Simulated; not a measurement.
# WH₄Cl₂O: geometry relaxation (part 1 of 2)

- system: WH₄Cl₂O
- method: RKS B3LYP-D4/def2-SVP

The input holds or restrains some coordinates. It belongs to a series of runs on one base structure; here: pulled along the bonds that form and break, towards end B. Figures and captions count atoms from 1; the log counts them from 0 in places.

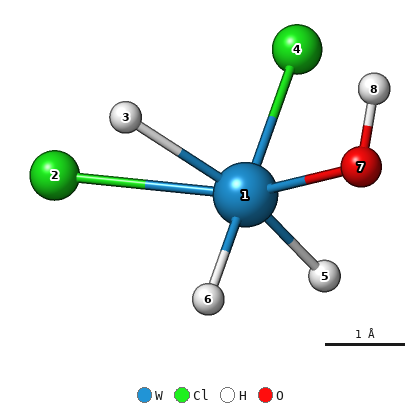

Figure 1. The structure as given in the input (ball-and-stick view, seen at a tilt; atoms are numbered from 1 in the order of the input). Sticks mark near contacts.

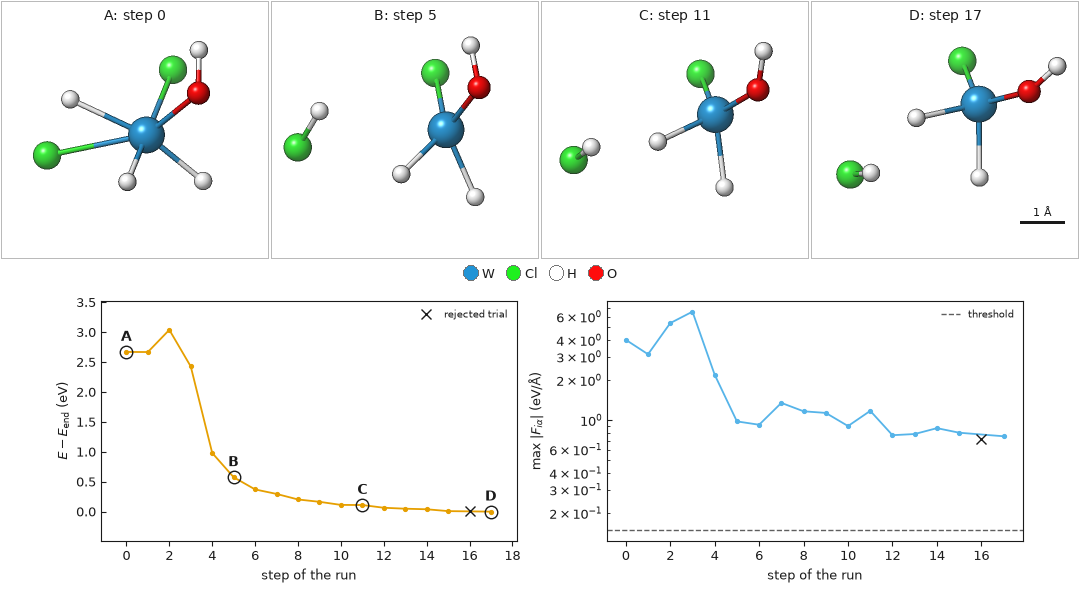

Figure 2. Frames of the restrained relaxation (ball-and-stick view, seen at a tilt) above the curves, on which the letters mark them (the first geometry is step 0 here and step 1 in the log).

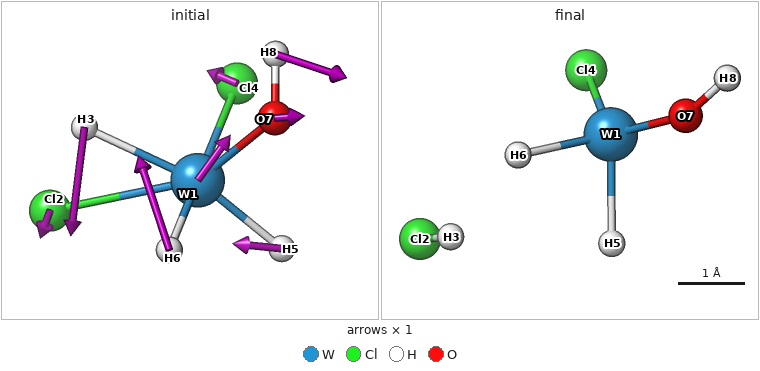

Figure 3. Before (left) and after (right) the restrained relaxation, at one scale (ball-and-stick view, seen at a tilt). The pink arrows give the displacements, at true length. The largest move after the best rigid fit is that of H3, 1.71 Å. Largest moves by element: H 1.71 Å, W 0.87 Å, Cl 0.58 Å, O 0.49 Å. Among the contacts that change: W1–Cl2 2.590 → 3.596 Å, W1–H3 1.920 → 2.917 Å, Cl2–H3 1.867 → 1.337 Å, W1–Cl4 2.390 → 2.263 Å. New bonds form: Cl2–H3 (1.87 → 1.34 Å). Bonds break: W1–Cl2 (2.59 → 3.60 Å), W1–H3 (1.92 → 2.92 Å). Among the angles that change: Cl4–W1–H6 180.0° → 112.8°, Cl4–W1–O7 90.0° → 135.2°, W1–O7–H8 109.5° → 148.7°. Over 17 geometry steps the energy falls by 2.670 eV. The largest force component goes from 4 to 0.76 eV/Å. The line search rejected the trial step at point 16 (counted from 0) and went back. (Atoms are counted from 1 in the order of the input.)

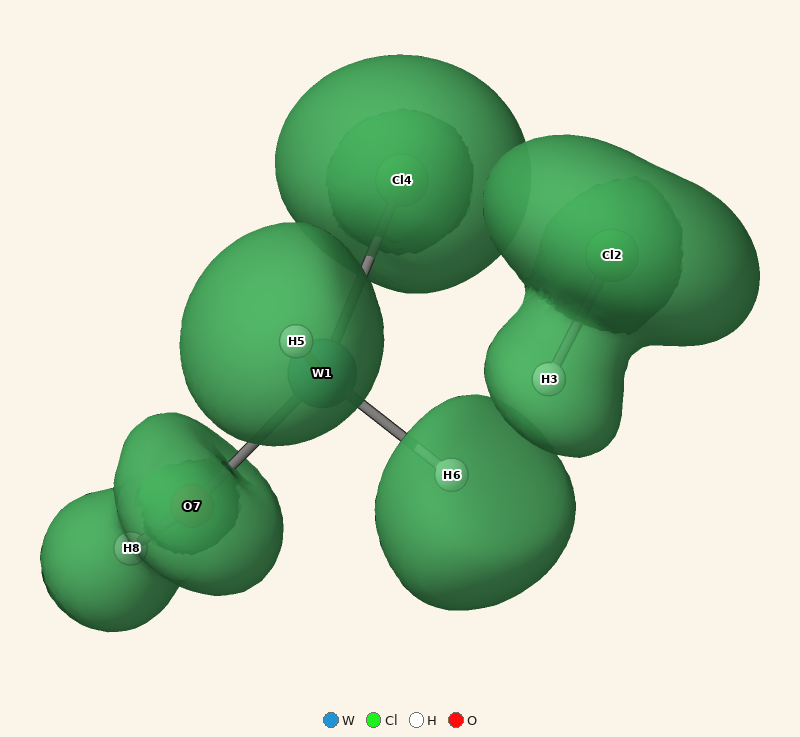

Figure 4. Isosurface of the ELF at 0.75 (green), seen at an oblique angle. Only the valence region is drawn (cores and ρ < 0.01 e/Å³ removed). Along the contacts the grid gives the following. W–O (1.82 Å): the ELF peaks at about 0.85 in the valence shell of O, 0.5 Å from its nucleus, and drops to about 0.30 between the two atoms.

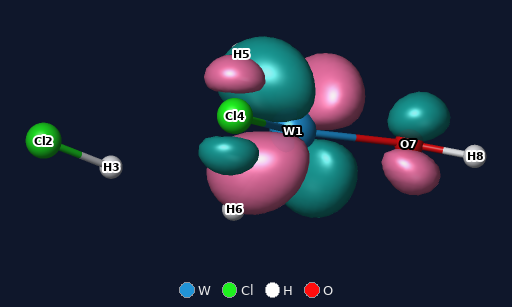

Figure 5. One frontier orbital at ±0.2 Å⁻³ᐟ² (teal and pink are the two phases), seen from the side. The LUMO, at −2.56 eV. Its weight (Hirshfeld) is mainly on W1 (70 %), Cl4 (10 %) and O7 (10 %).

The input and output of the run follow.

The input
```yaml
crystal:
  periodic: [false, false, false]
  atoms:
    - { symbol: W, position_ang: [0.0, 0.0, 0.0] }
    - { symbol: Cl, position_ang: [1.1194, 0.0, 2.3356] }
    - { symbol: H, position_ang: [1.8219, 0.0, 0.6057] }
    - { symbol: Cl, position_ang: [0.0, 2.39, 0.0] }
    - { symbol: H, position_ang: [-1.72, 0.0, 0.0] }
    - { symbol: H, position_ang: [0.0, -1.72, 0.0] }
    - { symbol: O, position_ang: [0.0, 0.0, -1.94] }
    - { symbol: H, position_ang: [0.5278, 0.7924, -2.2771] }
basis:
  gaussian: { orbitals: def2-SVP }
hamiltonian:
  xc: b3lyp
  dispersion: d4
relax:
  f_tol: 0.15
  max_steps: 25
  restrain:
    - { distance: [1, 2], at: 1.37, k: 30.0 }
    - { distance: [0, 1], at: 3.59, k: 30.0 }
    - { distance: [0, 2], at: 2.92, k: 30.0 }
output:
  orbitals: {}
```

Launched with:
```bash
dft run input.yaml --threads 2 --pin off --max-ram 3072MiB --backend cpu --events-out ev --progress --plain --runs-dir out
```

The program's output
```
The last accepted step is kept in [file] (removed where the run ends without a failure and the disk answers)
Engine: dft, x86_64-unknown-linux-gnu
Functional definition: B3LYP
  parameter a0 = 0.2
  parameter ax = 0.72
  parameter ac = 0.81
  exchange = (1 - a0 - ax)*slater_x + ax*b88_x + a0*exact_x
  correlation = (1 - ac)*vwn_rpa_c + ac*lyp_c
1059 factors; integrals over basis functions are off by at most 3.4e-4 eV
mean field evaluation 1: about -28964.4196 eV, gradient 6.1e1 eV
mean field evaluation 2: about -28782.3741 eV, gradient 2.6e2 eV
mean field evaluation 4: about -28971.1655 eV, gradient 2.4e1 eV
mean field evaluation 8: about -28972.9447 eV, gradient 1.1e0 eV
mean field evaluation 16: about -28973.0016 eV, gradient 9.0e-3 eV
mean field evaluation 32: about -28973.0017 eV, gradient 2.4e-5 eV
mean field -28973.00165040 eV, -1064.7381720462 hartree, gradient 2.4e-5 eV, S^2 0.000000; 2 other end points of the search recorded, 0 dependent functions left out
the calculation of the forces begins
reference -28973.00195785 eV, -1064.7381833448 hartree; 30, 30 occupied and 72, 72 virtual orbitals, 1059 factors
relax step   1: F+E_penalty+E_count = -28973.36300882 eV  Δ(F+E_penalty+E_count) = +0.000e0 eV  max|allowed force component| = 4.020e0 eV/Å  E_restraint = 33.70833614 eV  max|allowed force component, restraints' pulls added| = 3.997e1 eV/Å  Δτ_max = 0.0000 Å  (67 SCF iters, accepted)
  distance Cl 1 - H 2 = 1.8671 Å
  distance W 0 - Cl 1 = 2.5900 Å
  distance W 0 - H 2 = 1.9199 Å
these checks for a lower state are left out or cut short: starts, cluster_reference, orbital_swaps, neighbouring_geometries, increment
1059 factors; integrals over basis functions are off by at most 3.8e-4 eV
mean field -28972.99709804 eV, -1064.7380047500 hartree, gradient 2.6e-5 eV, S^2 0.000000; 0 other end points of the search recorded, 0 dependent functions left out
[... from here on the field's lines of each further geometry are left out, up to the last ...]
relax step   2: F+E_penalty+E_count = -28973.36453631 eV  Δ(F+E_penalty+E_count) = -1.527e-3 eV  max|allowed force component| = 3.130e0 eV/Å  E_restraint = 19.13522977 eV  max|allowed force component, restraints' pulls added| = 2.891e1 eV/Å  Δτ_max = 0.1951 Å  (56 SCF iters, accepted)
relax step   3: F+E_penalty+E_count = -28972.99354412 eV  Δ(F+E_penalty+E_count) = +3.710e-1 eV  max|allowed force component| = 5.367e0 eV/Å  E_restraint = 7.96895702 eV  max|allowed force component, restraints' pulls added| = 1.679e1 eV/Å  Δτ_max = 0.1949 Å  (54 SCF iters, accepted)
relax step   4: F+E_penalty+E_count = -28973.60628964 eV  Δ(F+E_penalty+E_count) = -6.127e-1 eV  max|allowed force component| = 6.541e0 eV/Å  E_restraint = 1.52736313 eV  max|allowed force component, restraints' pulls added| = 8.456e0 eV/Å  Δτ_max = 0.1949 Å  (49 SCF iters, accepted)
relax step   5: F+E_penalty+E_count = -28975.05236042 eV  Δ(F+E_penalty+E_count) = -1.446e0 eV  max|allowed force component| = 2.195e0 eV/Å  E_restraint = 0.09047442 eV  max|allowed force component, restraints' pulls added| = 2.328e0 eV/Å  Δτ_max = 0.1918 Å  (43 SCF iters, accepted)
relax step   6: F+E_penalty+E_count = -28975.45797445 eV  Δ(F+E_penalty+E_count) = -4.056e-1 eV  max|allowed force component| = 9.793e-1 eV/Å  E_restraint = 0.01770412 eV  max|allowed force component, restraints' pulls added| = 7.963e-1 eV/Å  Δτ_max = 0.1946 Å  (44 SCF iters, accepted)
relax step   7: F+E_penalty+E_count = -28975.66192408 eV  Δ(F+E_penalty+E_count) = -2.039e-1 eV  max|allowed force component| = 9.242e-1 eV/Å  E_restraint = 0.03721800 eV  max|allowed force component, restraints' pulls added| = 1.240e0 eV/Å  Δτ_max = 0.1949 Å  (45 SCF iters, accepted)
relax step   8: F+E_penalty+E_count = -28975.73686489 eV  Δ(F+E_penalty+E_count) = -7.494e-2 eV  max|allowed force component| = 1.349e0 eV/Å  E_restraint = 0.01134942 eV  max|allowed force component, restraints' pulls added| = 1.349e0 eV/Å  Δτ_max = 0.1934 Å  (43 SCF iters, accepted)
relax step   9: F+E_penalty+E_count = -28975.82969602 eV  Δ(F+E_penalty+E_count) = -9.283e-2 eV  max|allowed force component| = 1.166e0 eV/Å  E_restraint = 0.03174388 eV  max|allowed force component, restraints' pulls added| = 1.166e0 eV/Å  Δτ_max = 0.1387 Å  (39 SCF iters, accepted)
relax step  10: F+E_penalty+E_count = -28975.86867180 eV  Δ(F+E_penalty+E_count) = -3.898e-2 eV  max|allowed force component| = 1.134e0 eV/Å  E_restraint = 0.01076792 eV  max|allowed force component, restraints' pulls added| = 7.947e-1 eV/Å  Δτ_max = 0.1943 Å  (38 SCF iters, accepted)
relax step  11: F+E_penalty+E_count = -28975.92054016 eV  Δ(F+E_penalty+E_count) = -5.187e-2 eV  max|allowed force component| = 9.036e-1 eV/Å  E_restraint = 0.01850467 eV  max|allowed force component, restraints' pulls added| = 4.263e-1 eV/Å  Δτ_max = 0.1948 Å  (38 SCF iters, accepted)
relax step  12: F+E_penalty+E_count = -28975.92253661 eV  Δ(F+E_penalty+E_count) = -1.996e-3 eV  max|allowed force component| = 1.175e0 eV/Å  E_restraint = 0.00333238 eV  max|allowed force component, restraints' pulls added| = 9.465e-1 eV/Å  Δτ_max = 0.1954 Å  (37 SCF iters, accepted)
relax step  13: F+E_penalty+E_count = -28975.96814001 eV  Δ(F+E_penalty+E_count) = -4.560e-2 eV  max|allowed force component| = 7.711e-1 eV/Å  E_restraint = 0.01949703 eV  max|allowed force component, restraints' pulls added| = 7.711e-1 eV/Å  Δτ_max = 0.1916 Å  (40 SCF iters, accepted)
relax step  14: F+E_penalty+E_count = -28975.98408987 eV  Δ(F+E_penalty+E_count) = -1.595e-2 eV  max|allowed force component| = 7.872e-1 eV/Å  E_restraint = 0.01473873 eV  max|allowed force component, restraints' pulls added| = 3.281e-1 eV/Å  Δτ_max = 0.1796 Å  (38 SCF iters, accepted)
relax step  15: F+E_penalty+E_count = -28975.99349025 eV  Δ(F+E_penalty+E_count) = -9.400e-3 eV  max|allowed force component| = 8.713e-1 eV/Å  E_restraint = 0.01364987 eV  max|allowed force component, restraints' pulls added| = 7.562e-1 eV/Å  Δτ_max = 0.1944 Å  (38 SCF iters, accepted)
relax step  16: F+E_penalty+E_count = -28976.02428014 eV  Δ(F+E_penalty+E_count) = -3.079e-2 eV  max|allowed force component| = 8.052e-1 eV/Å  E_restraint = 0.01477971 eV  max|allowed force component, restraints' pulls added| = 2.782e-1 eV/Å  Δτ_max = 0.1994 Å  (36 SCF iters, accepted)
relax step  17: F+E_penalty+E_count = -28976.02015445 eV  Δ(F+E_penalty+E_count) = +4.126e-3 eV  max|allowed force component| = 7.250e-1 eV/Å  E_restraint = 0.01708498 eV  max|allowed force component, restraints' pulls added| = 3.321e-1 eV/Å  Δτ_max = 0.1141 Å  (39 SCF iters, rejected (line search))
the calculation of the forces begins
reference -28975.70529274 eV, -1064.8375290699 hartree; 30, 30 occupied and 72, 72 virtual orbitals, 1060 factors
relax step  18: F+E_penalty+E_count = -28976.03301410 eV  Δ(F+E_penalty+E_count) = -8.734e-3 eV  max|allowed force component| = 7.571e-1 eV/Å  E_restraint = 0.01691038 eV  max|allowed force component, restraints' pulls added| = 8.483e-2 eV/Å  Δτ_max = 0.0551 Å  (41 SCF iters, accepted)
  distance Cl 1 - H 2 = 1.3370 Å
  distance W 0 - Cl 1 = 3.5959 Å
  distance W 0 - H 2 = 2.9175 Å
1060 factors; integrals over basis functions are off by at most 1.1e-3 eV
mean field -28975.70499759 eV, -1064.8375182232 hartree, gradient 1.2e-5 eV, S^2 0.000000; 1 other end points of the search recorded, 0 dependent functions left out
the calculation of the forces begins
reference -28975.70529274 eV, -1064.8375290699 hartree; 30, 30 occupied and 72, 72 virtual orbitals, 1060 factors
Total energy: -28976.03330925 eV, -1064.8495834541 hartree
Atom 0 at    -0.010942     0.575160    -0.628761 Å, force    -0.016048    -0.089721    -0.129234 eV/Å
Atom 1 at     0.948348    -0.090309     2.772341 Å, force     0.098925    -0.627121    -0.660132 eV/Å
Atom 2 at     1.029116    -0.864923     1.685537 Å, force    -0.091195     0.633194     0.757142 eV/Å
Atom 3 at     0.125398     2.598007     0.375605 Å, force     0.007680     0.033814     0.036449 eV/Å
Atom 4 at    -0.971262    -0.462492     0.282165 Å, force    -0.000515     0.025625    -0.011996 eV/Å
Atom 5 at     1.214678    -0.479234    -0.142541 Å, force     0.010493     0.026357     0.006289 eV/Å
Atom 6 at    -0.272909    -0.007930    -2.337709 Å, force     0.013062     0.037097    -0.076398 eV/Å
Atom 7 at    -0.313326     0.194121    -3.282437 Å, force    -0.022401    -0.039246     0.077880 eV/Å
Dipole moment:    -0.072882     0.062100    -0.918587 e Å
```

The B3LYP-D4/def2-SVP relaxation behind this (8 atoms in its input) needed 2.1 min of wall time on 2 threads of Intel Xeon Platinum 8175M (Skylake/Cascade Lake), with a peak memory of 0.25 GiB. The host was shared, and the program was a development build.
